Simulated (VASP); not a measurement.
# GaP: the band gap up a ladder of functionals, part 3 of 4

How does the gap of GaP depend on the functional? LASPH is on for some levels and off for others; the table marks which. The start is a cell from a database of measured crystal structures.

VASP 6.6.1, plane waves and PAW; the level of theory is named at each step.

Still holding for the runs below: Spin-orbit coupling is off here; it would split degenerate levels.

So far, least gap on mesh and path (eV): step 2 (bands, level LDA, k 4×4×4) 1.41; step 3 (bands, level PBE, k 4×4×4) 1.56; step 4 (bands, level r2SCAN, k 4×4×4) 1.83; step 5 (bands, level TB-mBJ, k 4×4×4) 2.41; step 6 (bands, level SCAN, k 4×4×4) 1.80.

## 8. Bands with HSE06, k 4×4×4

This step: HSE06; plane waves and PAW (Ga_d, P) (VASP 6.6.1).

HSE06 mixes in a quarter of exact exchange at short range, at far higher cost; in semiconductors this cures much of the gap error, while metals seldom gain.

INCAR

```
SYSTEM = GaP
PREC = Accurate
ENCUT = 400
EDIFF = 1E-06
NELM = 100
ISMEAR = 0
SIGMA = 0.02
LREAL = .FALSE.
ALGO = Normal
LHFCALC = .TRUE.
AEXX = 0.25
GGA = PE
HFSCREEN = 0.2
LASPH = .TRUE.
NBANDS = 15
PRECFOCK = Fast
LORBIT = 11
LWAVE = .FALSE.
LCHARG = .FALSE.
KPAR = 4
```

POSCAR

```
GaP
1.0
    0.0000000000      2.7252500000      2.7252500000
    2.7252500000      0.0000000000      2.7252500000
    2.7252500000      2.7252500000      0.0000000000
Ga P
1 1
Direct
    0.0000000000      0.0000000000      0.0000000000
    0.2500000000      0.2500000000      0.2500000000
```

KPOINTS

```
Automatic mesh
0
Gamma
4 4 4
0 0 0
```

KPOINTS_OPT

```
Line mode
6
Line-mode
Reciprocal
  0.00000000   0.00000000   0.00000000 GAMMA
  0.50000000   0.00000000   0.50000000 X

  0.50000000   0.00000000   0.50000000 X
  0.50000000   0.25000000   0.75000000 W

  0.50000000   0.25000000   0.75000000 W
  0.37500000   0.37500000   0.75000000 K

  0.37500000   0.37500000   0.75000000 K
  0.00000000   0.00000000   0.00000000 GAMMA

  0.00000000   0.00000000   0.00000000 GAMMA
  0.50000000   0.50000000   0.50000000 L

  0.50000000   0.50000000   0.50000000 L
  0.62500000   0.25000000   0.62500000 U

  0.62500000   0.25000000   0.62500000 U
  0.50000000   0.25000000   0.75000000 W

  0.50000000   0.25000000   0.75000000 W
  0.50000000   0.50000000   0.50000000 L

  0.50000000   0.50000000   0.50000000 L
  0.37500000   0.37500000   0.75000000 K

  0.62500000   0.25000000   0.62500000 U
  0.50000000   0.00000000   0.50000000 X
```

PAW data sets: Ga_d and P (PBE family, release 64).

The run starts from files that an earlier step left in the folder.

Started as:

```sh
mpirun -np 4 vasp_std
```

Numbers of over 12 decimals in the logs are rounded to 6 here.

The program printed:

```text
[banner, memory and clock lines left out]
running    4 mpi-ranks, on    1 nodes
[...]
LDA part: xc-table for (Slater+PW92), standard interpolation
 found WAVECAR, reading the header
 POSCAR, INCAR and KPOINTS ok, starting setup
[...]
reading WAVECAR
 the WAVECAR file was read successfully
 initial charge from wavefunction
 entering main loop
       N       E                     dE             d eps       ncg     rms          rms(c)
DAV:   1    -0.107027745760E+02   -0.10703E+02   -0.52908E-01   335   0.166E+01    0.131E+00
DAV:   2    -0.106975441278E+02    0.52304E-02   -0.55043E-02   337   0.379E+00    0.108E+00
DAV:   3    -0.106960252117E+02    0.15189E-02   -0.58704E-03   310   0.140E+00    0.630E-01
DAV:   4    -0.106957634534E+02    0.26176E-03   -0.93192E-04   320   0.330E-01    0.337E-01
[...]
DAV:   8    -0.106956448201E+02    0.34982E-05   -0.92385E-07   190   0.828E-03    0.332E-02
DAV:   9    -0.106956434742E+02    0.13458E-05   -0.49034E-07   120   0.560E-03    0.172E-02
DAV:  10    -0.106956429980E+02    0.47620E-06   -0.18914E-07   120   0.348E-03
   1 F= -.10695643E+02 E0= -.10695643E+02  d E =-.154640E-28
 Start KPOINTS_OPT (optional k-point list driver)
k-point batch [1-8\60]
       N       E                     dE             ncg
DAV:   1    -0.302540610513E+03   -0.30875E+04      248
DAV:   2    -0.102554438010E+04   -0.72300E+03      254
DAV:   3    -0.108174723929E+04   -0.56203E+02      303
DAV:   4    -0.108310022872E+04   -0.13530E+01      310
DAV:   5    -0.108312392656E+04   -0.23698E-01      338
DAV:   6    -0.108312466822E+04   -0.74166E-03      379
DAV:   7    -0.108312468465E+04   -0.16428E-04      323
DAV:   8    -0.108312468555E+04   -0.90319E-06      291
[...]
k-point batch [57-60\60]
       N       E                     dE             ncg
DAV:   1     0.225552706867E+04   -0.26256E+04      120
DAV:   2     0.189520755389E+04   -0.36032E+03      127
DAV:   3     0.187023200082E+04   -0.24976E+02      148
DAV:   4     0.186970329987E+04   -0.52870E+00      169
DAV:   5     0.186969379190E+04   -0.95080E-02      177
DAV:   6     0.186969344335E+04   -0.34855E-03      193
DAV:   7     0.186969343972E+04   -0.36265E-05      176
DAV:   8     0.186969343969E+04   -0.30181E-07      144
```

The job ended after 54 s (4 MPI ranks of Intel Xeon 6975P-C (Granite Rapids), shared host; peak memory 0.96 GiB; 3.5 min of CPU time).

OUTCAR, selected parts (step 8):

```text
 POSITION                                       TOTAL-FORCE (eV/Angst)
 -----------------------------------------------------------------------------------
      0.00000      0.00000      0.00000        -0.000000     -0.000000     -0.000000
      1.36262      1.36262      1.36262         0.000000      0.000000      0.000000
 -----------------------------------------------------------------------------------
    total drift:                               -0.000032     -0.000038     -0.000017

  FREE ENERGIE OF THE ION-ELECTRON SYSTEM (eV)
  ---------------------------------------------------
  free  energy   TOTEN  =       -10.6956429980 eV

  energy  without entropy=      -10.6956429980  energy(sigma->0) =      -10.69564300

[... 1 part as in an earlier step ...]

[... 2 further parts left out ...]
[key lines of the parts left out:]
E-fermi :   4.3717
```

The k-mesh is coarse for exact exchange; levels may shift by about 0.1 eV on a finer one.

The electronic bands at the labelled points (eV, zero at the valence-band top; v1 is the highest filled band, c1 the lowest empty one):

```tsv
point	v3	v2	v1	c1	c2	c3	c4
Γ	0.00	0.00	0.00	2.86	4.80	4.80	4.80
X	-7.33	-2.92	-2.92	2.33	2.60	12.09	12.09
W	-7.08	-3.88	-3.68	5.54	6.01	7.08	7.17
K	-7.09	-4.27	-2.45	2.95	5.78	9.47	9.49
Γ	0.00	0.00	0.00	2.86	4.80	4.80	4.80
L	-7.23	-1.21	-1.21	2.56	5.64	5.64	9.29
U	-7.09	-4.27	-2.45	2.95	5.78	9.47	9.49
W	-7.08	-3.88	-3.68	5.54	6.01	7.08	7.17
L	-7.23	-1.21	-1.21	2.56	5.64	5.64	9.29
K	-7.09	-4.27	-2.45	2.95	5.78	9.47	9.49
jump to U	-7.09	-4.27	-2.45	2.95	5.78	9.47	9.49
X	-7.33	-2.92	-2.92	2.33	2.60	12.09	12.09
```

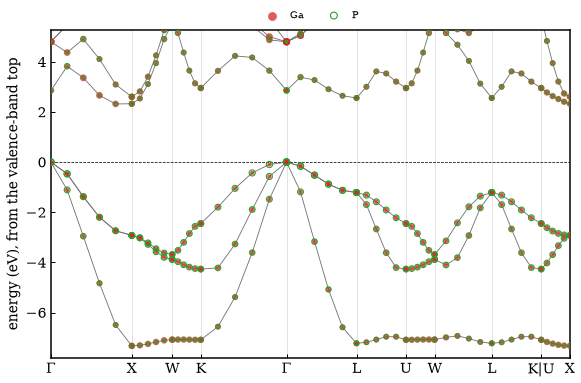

Electronic bands along the path; dots are coloured as in the legend, and their area grows with the weight.

The gap is 2.32 eV, indirect, from Γ to a point between the labelled ones. Against LDA that is +0.91 eV; this run took 7.5 times the core time, on fewer points of the path.

## 9. Bands with B3LYP, k 4×4×4

This step: B3LYP; plane waves and PAW (Ga_d, P) (VASP 6.6.1).

B3LYP, with a fifth of exact exchange, was fitted to molecules.

Edit INCAR of step 8 so:

```diff
@@ -10,5 +10,7 @@
 LHFCALC = .TRUE.
-AEXX = 0.25
-GGA = PE
-HFSCREEN = 0.2
+AEXX = 0.2
+GGA = B3
+AGGAX = 0.72
+AGGAC = 0.81
+ALDAC = 0.19
 LASPH = .TRUE.
@@ -16,2 +18,3 @@
 PRECFOCK = Fast
+HFRCUT = -1
 LORBIT = 11
```

POSCAR is that of step 8.

KPOINTS is that of step 8.

KPOINTS_OPT is that of step 8.

Started as:

```sh
mpirun -np 4 vasp_std
```

The program printed:

```text
[banner, memory and clock lines left out]
running    4 mpi-ranks, on    1 nodes
[...]
[... a notice as in an earlier step ...]

 LDA part: xc-table for (Slater(with rela. corr.)+VWN3), standard interpolation
 found WAVECAR, reading the header
 POSCAR, INCAR and KPOINTS ok, starting setup
[...]
HFRCUT set to (new)   8.520141
 reading WAVECAR
 the WAVECAR file was read successfully
 initial charge from wavefunction
 entering main loop
       N       E                     dE             d eps       ncg     rms          rms(c)
DAV:   1    -0.987329101486E+01   -0.98733E+01   -0.24912E-01   318   0.118E+01    0.497E-01
DAV:   2    -0.986995519367E+01    0.33358E-02   -0.52701E-02   346   0.356E+00    0.276E-01
DAV:   3    -0.986730741170E+01    0.26478E-02   -0.48465E-03   296   0.110E+00    0.131E-01
DAV:   4    -0.986701672497E+01    0.29069E-03   -0.14191E-03   311   0.345E-01    0.758E-02
DAV:   5    -0.986700695918E+01    0.97658E-05   -0.20014E-04   335   0.101E-01    0.557E-02
[...]
DAV:   7    -0.986699644486E+01    0.34816E-05   -0.41009E-06   289   0.151E-02    0.228E-02
DAV:   8    -0.986699555883E+01    0.88604E-06   -0.13931E-06   170   0.813E-03
   1 F= -.98669956E+01 E0= -.98669956E+01  d E =-.724722E-16
 Start KPOINTS_OPT (optional k-point list driver)
k-point batch [1-8\60]
       N       E                     dE             ncg
DAV:   1    -0.268869283893E+03   -0.30539E+04      248
DAV:   2    -0.988110518206E+03   -0.71924E+03      254
DAV:   3    -0.104367612452E+04   -0.55566E+02      303
DAV:   4    -0.104493379914E+04   -0.12577E+01      303
DAV:   5    -0.104495715184E+04   -0.23353E-01      338
DAV:   6    -0.104495790257E+04   -0.75073E-03      379
DAV:   7    -0.104495791699E+04   -0.14420E-04      331
DAV:   8    -0.104495791726E+04   -0.26745E-06      267
[...]
k-point batch [57-60\60]
       N       E                     dE             ncg
DAV:   1     0.227148541220E+04   -0.26096E+04      120
DAV:   2     0.191444661858E+04   -0.35704E+03      127
DAV:   3     0.188957519303E+04   -0.24871E+02      148
DAV:   4     0.188906439034E+04   -0.51080E+00      169
DAV:   5     0.188905489771E+04   -0.94926E-02      177
DAV:   6     0.188905452826E+04   -0.36946E-03      200
DAV:   7     0.188905452476E+04   -0.34950E-05      176
DAV:   8     0.188905452473E+04   -0.30473E-07      144
```

It took 52 s on 4 MPI ranks; peak memory 0.62 GiB; 3.4 min of CPU time.

From OUTCAR (step 9):

```text
 POSITION                                       TOTAL-FORCE (eV/Angst)
 -----------------------------------------------------------------------------------
      0.00000      0.00000      0.00000        -0.000000     -0.000000     -0.000000
      1.36262      1.36262      1.36262         0.000000      0.000000      0.000000
 -----------------------------------------------------------------------------------
    total drift:                               -0.000056     -0.000023     -0.000015

  FREE ENERGIE OF THE ION-ELECTRON SYSTEM (eV)
  ---------------------------------------------------
  free  energy   TOTEN  =        -9.8669955588 eV

  energy  without entropy=       -9.8669955588  energy(sigma->0) =       -9.86699556

[... 2 parts as in an earlier step ...]

[... 1 further part left out ...]
[key lines of the parts left out:]
E-fermi :   4.3556
```

The k-mesh is coarse for unscreened exact exchange, which converges slowly with it.

Electronic bands along the path, in eV, zero at the valence-band top; v1 is the highest filled band, c1 the lowest empty one:

```tsv
point	v3	v2	v1	c1	c2	c3	c4
Γ	0.00	0.00	0.00	3.10	5.23	5.23	5.23
X	-7.29	-2.87	-2.87	2.91	3.11	12.36	12.36
W	-7.06	-3.77	-3.58	6.08	6.33	7.58	7.61
K	-7.05	-4.17	-2.41	3.48	6.23	9.87	9.87
Γ	0.00	0.00	0.00	3.10	5.23	5.23	5.23
L	-7.13	-1.20	-1.20	2.93	6.13	6.13	9.88
U	-7.05	-4.17	-2.41	3.48	6.23	9.87	9.87
W	-7.06	-3.77	-3.58	6.08	6.33	7.58	7.61
L	-7.13	-1.20	-1.20	2.93	6.13	6.13	9.88
K	-7.05	-4.17	-2.41	3.48	6.23	9.87	9.87
jump to U	-7.05	-4.17	-2.41	3.48	6.23	9.87	9.87
X	-7.29	-2.87	-2.87	2.91	3.11	12.36	12.36
```

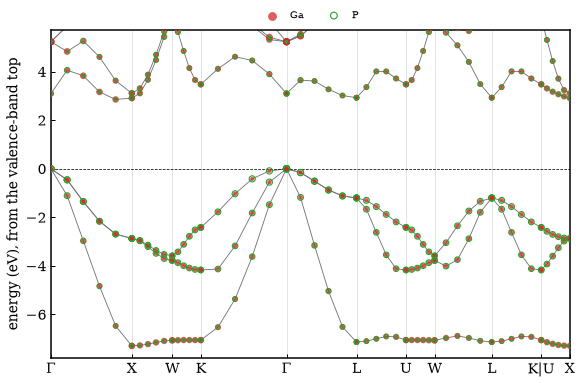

Electronic bands along the path; dots are coloured as in the legend, and their area grows with the weight.

The gap is 2.85 eV, indirect, from Γ to a point between the labelled ones. Against LDA that is +1.45 eV; this run took 7.2 times the core time, on fewer points of the path.

## 10. Bands with r2SCANh, k 4×4×4

This step: r2SCANh; plane waves and PAW (Ga_d, P) (VASP 6.6.1).

r2SCANh replaces a tenth of the r2SCAN exchange by exact exchange.

Edit INCAR of step 9 so:

```diff
@@ -10,7 +10,4 @@
 LHFCALC = .TRUE.
-AEXX = 0.2
-GGA = B3
-AGGAX = 0.72
-AGGAC = 0.81
-ALDAC = 0.19
+AEXX = 0.1
+METAGGA = R2SCAN
 LASPH = .TRUE.
```

POSCAR is that of step 9.

KPOINTS is that of step 9.

KPOINTS_OPT is that of step 9.

Started as:

```sh
mpirun -np 4 vasp_std
```

The program printed:

```text
[banner, memory and clock lines left out]
running    4 mpi-ranks, on    1 nodes
[...]
[... a notice as in an earlier step ...]

 LDA part: xc-table for (None), standard interpolation
 found WAVECAR, reading the header
 POSCAR, INCAR and KPOINTS ok, starting setup
[...]
HFRCUT set to (new)   8.520141
 reading WAVECAR
 the WAVECAR file was read successfully
 initial charge from wavefunction
 entering main loop
       N       E                     dE             d eps       ncg     rms          rms(c)
DAV:   1    -0.211775733956E+02   -0.21178E+02   -0.56626E-01   283   0.135E+01    0.161E+00
DAV:   2    -0.211678940553E+02    0.96793E-02   -0.47496E-02   329   0.410E+00    0.122E+00
DAV:   3    -0.211679462561E+02   -0.52201E-04   -0.42672E-03   311   0.121E+00    0.762E-01
DAV:   4    -0.211681397698E+02   -0.19351E-03   -0.65899E-04   319   0.247E-01    0.440E-01
[...]
DAV:   8    -0.211681997590E+02   -0.29192E-05   -0.10737E-06   197   0.108E-02    0.572E-02
DAV:   9    -0.211682011632E+02   -0.14042E-05   -0.58925E-07   127   0.779E-03    0.341E-02
DAV:  10    -0.211682018354E+02   -0.67218E-06   -0.30356E-07   120   0.571E-03
   1 F= -.21168202E+02 E0= -.21168202E+02  d E =-.227169E-27
 Start KPOINTS_OPT (optional k-point list driver)
k-point batch [1-8\60]
       N       E                     dE             ncg
DAV:   1    -0.272943553264E+03   -0.30579E+04      248
DAV:   2    -0.942252480183E+03   -0.66931E+03      254
DAV:   3    -0.991770634351E+03   -0.49518E+02      303
DAV:   4    -0.992714464338E+03   -0.94383E+00      303
DAV:   5    -0.992732368389E+03   -0.17904E-01      331
DAV:   6    -0.992733013547E+03   -0.64516E-03      394
DAV:   7    -0.992733019637E+03   -0.60896E-05      337
DAV:   8    -0.992733019828E+03   -0.19149E-06      268
[...]
k-point batch [57-60\60]
       N       E                     dE             ncg
DAV:   1     0.226578392438E+04   -0.26153E+04      120
DAV:   2     0.193783396550E+04   -0.32795E+03      127
DAV:   3     0.191568474432E+04   -0.22149E+02      148
DAV:   4     0.191530063162E+04   -0.38411E+00      176
DAV:   5     0.191529365234E+04   -0.69793E-02      155
DAV:   6     0.191529325171E+04   -0.40063E-03      208
DAV:   7     0.191529324917E+04   -0.25382E-05      176
DAV:   8     0.191529324915E+04   -0.17452E-07      144
```

It took 58 s on 4 MPI ranks; peak memory 0.63 GiB; 3.8 min of CPU time.

Parts of OUTCAR (step 10):

```text
 POSITION                                       TOTAL-FORCE (eV/Angst)
 -----------------------------------------------------------------------------------
      0.00000      0.00000      0.00000         0.000000      0.000000      0.000000
      1.36262      1.36262      1.36262        -0.000000     -0.000000     -0.000000
 -----------------------------------------------------------------------------------
    total drift:                                0.000143      0.000025      0.000066

  FREE ENERGIE OF THE ION-ELECTRON SYSTEM (eV)
  ---------------------------------------------------
  free  energy   TOTEN  =       -21.1682018354 eV

  energy  without entropy=      -21.1682018354  energy(sigma->0) =      -21.16820184

[... 2 parts as in an earlier step ...]

[... 1 further part left out ...]
[key lines of the parts left out:]
E-fermi :   4.3639
```

The electronic bands at the labelled points (eV, zero at the valence-band top; v1 is the highest filled band, c1 the lowest empty one):

```tsv
point	v3	v2	v1	c1	c2	c3	c4
Γ	0.00	0.00	0.00	2.93	4.76	4.76	4.76
X	-7.21	-2.90	-2.90	2.38	2.62	12.11	12.11
W	-6.97	-3.84	-3.65	5.58	5.96	7.13	7.20
K	-6.97	-4.23	-2.44	2.98	5.78	9.48	9.50
Γ	0.00	0.00	0.00	2.93	4.76	4.76	4.76
L	-7.10	-1.21	-1.21	2.58	5.63	5.63	9.40
U	-6.97	-4.23	-2.44	2.98	5.78	9.48	9.50
W	-6.97	-3.84	-3.65	5.58	5.96	7.13	7.20
L	-7.10	-1.21	-1.21	2.58	5.63	5.63	9.40
K	-6.97	-4.23	-2.44	2.98	5.78	9.48	9.50
jump to U	-6.97	-4.23	-2.44	2.98	5.78	9.48	9.50
X	-7.21	-2.90	-2.90	2.38	2.62	12.11	12.11
```

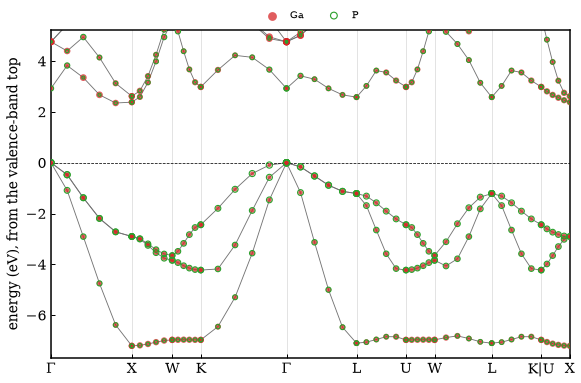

Electronic bands along the path; dots are coloured as in the legend, and their area grows with the weight.

The gap is 2.35 eV, indirect, from Γ to a point between the labelled ones. Against LDA that is +0.94 eV; this run took 8.1 times the core time, on fewer points of the path.

## 11. Bands with HSE03, k 4×4×4

This step: HSE03; plane waves and PAW (Ga_d, P) (VASP 6.6.1).

HSE03, as typed here, screens exact exchange more strongly than HSE06 (HFSCREEN 0.3 against 0.2).

Edit INCAR of step 10 so:

```diff
@@ -10,4 +10,5 @@
 LHFCALC = .TRUE.
-AEXX = 0.1
-METAGGA = R2SCAN
+AEXX = 0.25
+GGA = PE
+HFSCREEN = 0.3
 LASPH = .TRUE.
@@ -15,3 +16,2 @@
 PRECFOCK = Fast
-HFRCUT = -1
 LORBIT = 11
```

POSCAR is that of step 10.

KPOINTS is that of step 10.

KPOINTS_OPT is that of step 10.

Started as:

```sh
mpirun -np 4 vasp_std
```

The program printed:

```text
[... set-up lines as in an earlier step ...]
 entering main loop
       N       E                     dE             d eps       ncg     rms          rms(c)
DAV:   1    -0.103587910519E+02   -0.10359E+02   -0.50333E-01   342   0.165E+01    0.124E+00
DAV:   2    -0.103515561501E+02    0.72349E-02   -0.54248E-02   345   0.391E+00    0.102E+00
DAV:   3    -0.103501167640E+02    0.14394E-02   -0.57775E-03   310   0.139E+00    0.588E-01
DAV:   4    -0.103498960222E+02    0.22074E-03   -0.90992E-04   313   0.317E-01    0.312E-01
[...]
DAV:   8    -0.103497940592E+02    0.29406E-05   -0.81950E-07   176   0.767E-03    0.300E-02
DAV:   9    -0.103497928435E+02    0.12157E-05   -0.35678E-07   120   0.486E-03    0.157E-02
DAV:  10    -0.103497923955E+02    0.44799E-06   -0.15805E-07   120   0.317E-03
   1 F= -.10349792E+02 E0= -.10349792E+02  d E =-.613812E-29
 Start KPOINTS_OPT (optional k-point list driver)
k-point batch [1-8\60]
       N       E                     dE             ncg
DAV:   1    -0.285247363274E+03   -0.30702E+04      248
DAV:   2    -0.998829495424E+03   -0.71358E+03      254
DAV:   3    -0.105452873067E+04   -0.55699E+02      303
DAV:   4    -0.105588200765E+04   -0.13533E+01      310
DAV:   5    -0.105590574572E+04   -0.23738E-01      338
DAV:   6    -0.105590649462E+04   -0.74890E-03      387
DAV:   7    -0.105590650870E+04   -0.14078E-04      323
DAV:   8    -0.105590650940E+04   -0.70351E-06      283
[...]
k-point batch [57-60\60]
       N       E                     dE             ncg
DAV:   1     0.226474580428E+04   -0.26164E+04      120
DAV:   2     0.190908745602E+04   -0.35566E+03      127
DAV:   3     0.188432411971E+04   -0.24763E+02      148
DAV:   4     0.188379985700E+04   -0.52426E+00      169
DAV:   5     0.188379057882E+04   -0.92782E-02      169
DAV:   6     0.188379016195E+04   -0.41688E-03      201
DAV:   7     0.188379015750E+04   -0.44466E-05      176
DAV:   8     0.188379015747E+04   -0.31123E-07      144
```

Wall time 55 s (4 MPI ranks); peak memory 0.96 GiB; 3.6 min of CPU time.

Parts of OUTCAR (step 11):

```text
 POSITION                                       TOTAL-FORCE (eV/Angst)
 -----------------------------------------------------------------------------------
      0.00000      0.00000      0.00000        -0.000000     -0.000000     -0.000000
      1.36262      1.36262      1.36262         0.000000      0.000000      0.000000
 -----------------------------------------------------------------------------------
    total drift:                               -0.000021     -0.000028     -0.000007

  FREE ENERGIE OF THE ION-ELECTRON SYSTEM (eV)
  ---------------------------------------------------
  free  energy   TOTEN  =       -10.3497923955 eV

  energy  without entropy=      -10.3497923955  energy(sigma->0) =      -10.34979240

[... 2 parts as in an earlier step ...]

[... 1 further part left out ...]
[key lines of the parts left out:]
E-fermi :   4.4851
```

The electronic bands at the labelled points (eV, zero at the valence-band top; v1 is the highest filled band, c1 the lowest empty one):

```tsv
point	v3	v2	v1	c1	c2	c3	c4
Γ	0.00	0.00	0.00	2.64	4.58	4.58	4.58
X	-7.24	-2.88	-2.88	2.13	2.40	11.81	11.81
W	-7.00	-3.83	-3.64	5.32	5.76	6.85	6.93
K	-7.00	-4.21	-2.42	2.75	5.54	9.22	9.23
Γ	0.00	0.00	0.00	2.64	4.58	4.58	4.58
L	-7.13	-1.20	-1.20	2.35	5.42	5.42	9.06
U	-7.00	-4.21	-2.42	2.75	5.54	9.22	9.23
W	-7.00	-3.83	-3.64	5.32	5.76	6.85	6.93
L	-7.13	-1.20	-1.20	2.35	5.42	5.42	9.06
K	-7.00	-4.21	-2.42	2.75	5.54	9.22	9.23
jump to U	-7.00	-4.21	-2.42	2.75	5.54	9.22	9.23
X	-7.24	-2.88	-2.88	2.13	2.40	11.81	11.81
```

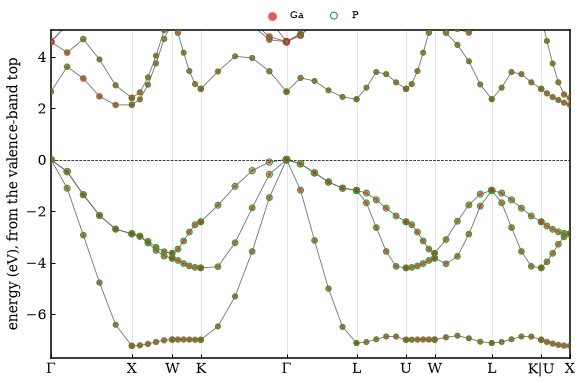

Electronic bands along the path; dots are coloured as in the legend, and their area grows with the weight.

The gap is 2.12 eV, indirect, from Γ to a point between the labelled ones. Against LDA that is +0.71 eV; this run took 7.6 times the core time, on fewer points of the path.

[end of part 3 of 4]

[Lines on the potential files, build, host, timing and source positions are cut from VASP's logs without a mark.]

[Logs are printed without paths, hosts, clocks, repeated set-up lines and the standing remarks that a program may print on its own settings, such as how far it seeks lower states.]

[Hosts, paths, dates, database ids (printed as entryN), source tags and the programs' standing remarks are cut or masked in the printed files.]

[A measured line is paired with the nearest computed mode of its activity, which favours agreement.]

[In band tables of VASP the shares of atoms and orbitals are scaled to a sum of 1 inside the atoms' spheres.]
